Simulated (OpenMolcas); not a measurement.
# triplet BH3: a chain of runs

Aim: a series of 9 runs (ROHF/6-31G, CASSCF(6,7)/6-31G, CASPT2(6,7)/6-31G, CASPT2[IPEA 0](6,7)/6-31G, SC-NEVPT2(6,7)/6-31G, PC-NEVPT2(6,7)/6-31G, MC-PDFT[tPBE](6,7)/6-31G, MRCI(6,7)/6-31G, and more) of triplet BH3. 

The results are computed with OpenMolcas 26.06.

### Step 1. Starting point

The species is BH3 (4 atoms), meant as a triplet with charge 0. As SMILES of the parent species, `B`. The shape is that of a PBE0-D4/def2-TZVP optimisation. That shape belongs to the parent species and isn't relaxed for this state.

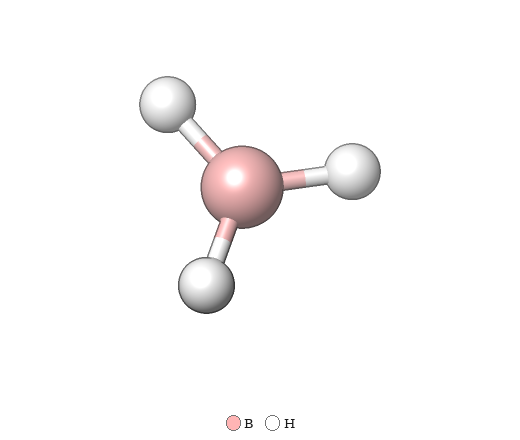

Viewed from a chosen angle; boron pink, hydrogen white.

### Step 2. The energy at ROHF/6-31G (run 1)

Input file input.xyz:

```xyz
4

B      0.013900    -0.015100    -0.005100
H      0.982200     0.381700     0.568800
H     -0.276200    -1.171800     0.043000
H     -0.664400     0.744900    -0.626900
```

Input file step1.input:

```
&GATEWAY
BasLib = $CurrDir
Coord = input.xyz
Basis = 6-31G
Group = NoSym
&SEWARD
&SCF
UHF
Spin = 3
PrOrbitals = 1 1
&RASSCF
FileOrb = $Project.UnaOrb
Spin = 3
Nactel = 2 0 0
Inactive = 3
Ras2 = 2
OutOrbitals = Canonical
OrbListing = Nothing
```

The basis set 6-31G is read from a file made from the Basis Set Exchange's data (not shown).

Run with:

```bash
$ export MOLCAS_MEM=1860
$ pymolcas step1.input > step1.log
```

What it wrote:

```text
--- Start Module: gateway ---
[...]
--- Stop Module: gateway /rc=_RC_ALL_IS_WELL_ ---
[...]
      Basis functions           15
[...]
--- Start Module: scf ---
[...]
       Convergence after  38 Iterations
[...]
::    Total SCF energy                                -26.1750042243
[...]
      Total spin, S                                     1.0026186849
[...]
--- Stop Module: scf /rc=_RC_ALL_IS_WELL_ ---
[...]
--- Start Module: rasscf ---
[...]
      Number of active orbitals                  2
[...]
      Spin quantum number                      1.0
[...]
      Active orbitals                            2
[...]
      Number of CSFs                             1
[...]
      Number of root(s) required                 1
[...]
      Convergence after 10 iterations
[...]
      printout of CI-coefficients larger than  0.05 for root  1
      energy=     -26.172210
      conf/sym  11     Coeff  Weight
             1  uu   1.00000 1.00000
      Natural orbitals and occupation numbers for root  1
      sym 1:   1.000000   1.000000
      ************************************************************************************************************************
      *                                                    Final results                                                     *
[...]
::    RASSCF root number  1 Total energy:    -26.17220974
[...]
      Total electronic charge=    8.000000
      Total            charge=   -0.000000
[...]
      Dipole Moment (debye):
      Origin of the operator (angstrom)=    0.0139   -0.0151   -0.0051
                   X=  1.3490E+00               Y=  5.5316E-01               Z=  7.9967E-01           Total=  1.6629E+00
      Quadrupole Moment (debye*angstrom):
[...]
--- Stop Module: rasscf /rc=_RC_ALL_IS_WELL_ ---
[...]
```

It took 3.9 s on 1 thread of Intel Xeon Platinum 8259CL at 2.50GHz (Skylake/Cascade Lake), shared host; peak memory 0.37 GiB.

### Step 3. A single-point energy at CASSCF(6,7)/6-31G (run 2)

input.xyz is that of step 2.

Input file step2.inp:

```
* BH3 CASSCF
>>> EXPORT MOLCAS_PRINT=2
&GATEWAY
BASLIB = $CurrDir
COORD = input.xyz
BASIS = 6-31G
GROUP = NoSym
&SEWARD
&RASSCF
FILEORB = $CurrDir/step1.RasOrb
SPIN = 3
NACTEL = 6 0 0
INACTIVE = 1
RAS2 = 7
ORBLISTING = Nothing
ORBAPPEAR = Compact
```

The basis set 6-31G is read from a file made from the Basis Set Exchange's data (not shown).

Run with:

```bash
$ export MOLCAS_MEM=1860
$ pymolcas step2.inp > step2.log
```

What it wrote:

```text
--- Start Module: gateway ---
[...]
--- Stop Module: gateway /rc=_RC_ALL_IS_WELL_ ---
--- Start Module: seward ---
[...]
      Basis functions           15
--- Stop Module: seward /rc=_RC_ALL_IS_WELL_ ---
[...]
--- Start Module: rasscf ---
[...]
      Number of active orbitals                  7
[...]
      Spin quantum number                      1.0
[...]
      Active orbitals                            7
[...]
      Number of CSFs                           588
[...]
      Number of root(s) required                 1
[...]
      Convergence after 11 iterations
[...]
      printout of CI-coefficients larger than  0.05 for root  1
      energy=     -26.219233
      conf/sym  1111111     Coeff  Weight
             1  22uu000   0.97876 0.95798
            22  u2duu00  -0.06957 0.00484
            27  202u00u   0.06965 0.00485
            29  ud2u0u0  -0.05267 0.00277
            39  u2ud00u   0.07455 0.00556
           187  20uu020  -0.05718 0.00327
[...]
      Natural orbitals and occupation numbers for root  1
      sym 1:   1.970092   1.962736   1.006712   1.000000   0.011082   0.021158   0.028220
      ************************************************************************************************************************
      *                                                    Final results                                                     *
[...]
::    RASSCF root number  1 Total energy:    -26.21923286
[...]
      Total electronic charge=    8.000000
      Total            charge=   -0.000000
[...]
      Dipole Moment (debye):
      Origin of the operator (angstrom)=    0.0139   -0.0151   -0.0051
                   X=  9.3629E-01               Y=  3.8975E-01               Z=  5.5388E-01           Total=  1.1556E+00
      Quadrupole Moment (debye*angstrom):
[...]
--- Stop Module: rasscf /rc=_RC_ALL_IS_WELL_ ---
[...]
```

Wall time 2.7 s (1 thread of Intel Xeon Platinum 8259CL at 2.50GHz (Skylake/Cascade Lake), shared host); peak memory 0.37 GiB.

Runs 3 to 6 aren't shown in full; the table further down has their settings and results.

### Step 4. A single-point energy at MC-PDFT[tPBE](6,7)/6-31G (run 7)

input.xyz is that of step 3.

Input file step7.input:

```
* BH3 MC-PDFT

&gateway
  baslib=$CurrDir
  coord=input.xyz
  basis=6-31G
  group=NoSym

&seward

&rasscf
  fileorb=$CurrDir/step2.RasOrb
  spin=3
  nactel=6 0 0
  inactive=1
  ras2=7
  orblisting=Nothing
  orbappear=Compact

&mcpdft
  ksdft=T:PBE
```

The basis set 6-31G is read from a file made from the Basis Set Exchange's data (not shown).

Run with:

```bash
$ export MOLCAS_MEM=1860
$ pymolcas step7.input > step7.log
```

What it wrote:

```text
--- Start Module: gateway ---
[...]
--- Stop Module: gateway /rc=_RC_ALL_IS_WELL_ ---
[...]
      Basis functions           15
[...]
--- Start Module: rasscf ---
[...]
      Number of active orbitals                  7
[...]
      Spin quantum number                      1.0
[...]
      Active orbitals                            7
[...]
      Number of CSFs                           588
[...]
      Number of root(s) required                 1
[...]
      Convergence after  5 iterations
[...]
      printout of CI-coefficients larger than  0.05 for root  1
      energy=     -26.219233
      conf/sym  1111111     Coeff  Weight
             1  22uu000  -0.97876 0.95798
            22  u2duu00   0.06957 0.00484
            27  202u00u  -0.06965 0.00485
            29  ud2u0u0   0.05267 0.00277
            39  u2ud00u  -0.07455 0.00556
           187  20uu020   0.05718 0.00327
[...]
      Natural orbitals and occupation numbers for root  1
      sym 1:   1.970091   1.962735   1.006712   1.000000   0.011083   0.021158   0.028220
      ************************************************************************************************************************
      *                                                    Final results                                                     *
[...]
::    RASSCF root number  1 Total energy:    -26.21923286
[...]
      Total electronic charge=    8.000000
      Total            charge=   -0.000000
[...]
      Dipole Moment (debye):
      Origin of the operator (angstrom)=    0.0139   -0.0151   -0.0051
                   X=  9.3605E-01               Y=  3.9053E-01               Z=  5.5355E-01           Total=  1.1555E+00
      Quadrupole Moment (debye*angstrom):
[...]
--- Stop Module: rasscf /rc=_RC_ALL_IS_WELL_ ---
--- Start Module: mcpdft ---
[...]
::    MCPDFT root number  1 Total energy:    -26.34134671
[...]
```

Run time: 3 s. Hardware: 1 thread of Intel Xeon Platinum 8259CL at 2.50GHz (Skylake/Cascade Lake), shared host; peak memory 0.37 GiB.

Run 8 isn't shown in full; the table further down has it.

### Step 5. A single-point energy at MRACPF(6,7)/6-31G (run 9)

input.xyz is that of step 4.

Input file step9.inp:

```
* BH3 MR-ACPF

&GATEWAY
  BasLib = $CurrDir
  Coord = input.xyz
  Basis = 6-31G
  Group = NoSym

&SEWARD

&RASSCF
  FileOrb = $CurrDir/step2.RasOrb
  Spin = 3
  Nactel = 6 0 0
  Inactive = 1
  Ras2 = 7
  OrbListing = Nothing
  OrbAppear = Compact

&MOTRA
  LumOrb
  Frozen = 1

&GUGA
  Electrons = 6
  Spin = 3
  Inactive = 0
  Active = 7
  CIAll = 1

&MRCI
  ACPF
```

The basis set 6-31G is read from a file made from the Basis Set Exchange's data (not shown).

Run with:

```bash
$ export MOLCAS_MEM=1860
$ pymolcas step9.inp > step9.log
```

What it wrote:

```text
--- Start Module: gateway ---
[...]
      Basis functions           15
[...]
      Number of active orbitals                  7
[...]
      Spin quantum number                      1.0
[...]
      Active orbitals                            7
[...]
      Number of CSFs                           588
[...]
      Number of root(s) required                 1
[...]
      Convergence after  5 iterations
[...]
      printout of CI-coefficients larger than  0.05 for root  1
      energy=     -26.219233
      conf/sym  1111111     Coeff  Weight
             1  22uu000  -0.97876 0.95798
            22  u2duu00   0.06957 0.00484
            27  202u00u  -0.06965 0.00485
            29  ud2u0u0   0.05267 0.00277
            39  u2ud00u  -0.07455 0.00556
           187  20uu020   0.05718 0.00327
[...]
      Natural orbitals and occupation numbers for root  1
      sym 1:   1.970091   1.962735   1.006712   1.000000   0.011083   0.021158   0.028220
      ************************************************************************************************************************
      *                                                    Final results                                                     *
[...]
::    RASSCF root number  1 Total energy:    -26.21923286
[...]
      Dipole Moment (debye):
      Origin of the operator (angstrom)=    0.0139   -0.0151   -0.0051
                   X=  9.3605E-01               Y=  3.9053E-01               Z=  5.5355E-01           Total=  1.1555E+00
      Quadrupole Moment (debye*angstrom):
[...]
--- Start Module: guga ---
[...]
       USE THE DEFAULT ACPF G-VALUE GFAC=  0.33333333333333331
[...]
    MR ACPF CALCULATION.
[...]
            REFERENCE CI ENERGY:   -26.21923286
[...]
        ACPF CORRELATION ENERGY:    -0.02744642
                    ACPF ENERGY:   -26.24667928
[...]
  ACPF State   1     Total energy:    -26.24667928
[...]
```

It took 4.8 s on 1 thread of Intel Xeon Platinum 8259CL at 2.50GHz (Skylake/Cascade Lake), shared host; peak memory 0.37 GiB.

### Step 6. The series

| run | level | active rule | inactive | energy (Eh) | dipole moment (D) of the reference | wall time |
| --- | --- | --- | --- | --- | --- | --- |
| 1 | ROHF/6-31G | – | – | -26.172210 | 1.66 | 3.9 s |
| 2 | CASSCF(6,7)/6-31G | full valence | 1 | -26.219233 | 1.16 | 2.7 s |
| 3 | CASPT2(6,7)/6-31G | full valence | 1 | -26.241111 | 1.16 | 2.8 s |
| 4 | CASPT2[IPEA 0](6,7)/6-31G | full valence | 1 | -26.242193 | 1.16 | 2.8 s |
| 5 | SC-NEVPT2(6,7)/6-31G | full valence | 1 | -26.238945 | 1.16 | 3 s |
| 6 | PC-NEVPT2(6,7)/6-31G | full valence | 1 | -26.239293 | 1.16 | 3 s |
| 7 | MC-PDFT[tPBE](6,7)/6-31G | full valence | 1 | -26.341347 | 1.16 | 3 s |
| 8 | MRCI(6,7)/6-31G | full valence | 1 | -26.246371 | 1.16 | 4.8 s |
| 9 | MRACPF(6,7)/6-31G | full valence | 1 | -26.246679 | 1.16 | 4.8 s |

### Step 7. What came out

```
                                                quantity         value
                  run 9, MRACPF(6,7)/6-31G: total energy  -26.24668 Eh
run 9, MRACPF(6,7)/6-31G: dipole moment (CASSCF density)        1.16 D
```

What this shows: Below the ROHF energy at the same shape and in the same basis (6-31G): CASSCF(6,7) -47.0 mEh; CASPT2(6,7) -68.9 mEh; CASPT2[IPEA 0](6,7) -70.0 mEh; SC-NEVPT2(6,7) -66.7 mEh; PC-NEVPT2(6,7) -67.1 mEh; MRCI(6,7) -74.2 mEh. Active-space methods hold only the correlation inside their space unless a perturbation or CI step follows. All runs together took 31 s, the longest 4.8 s.
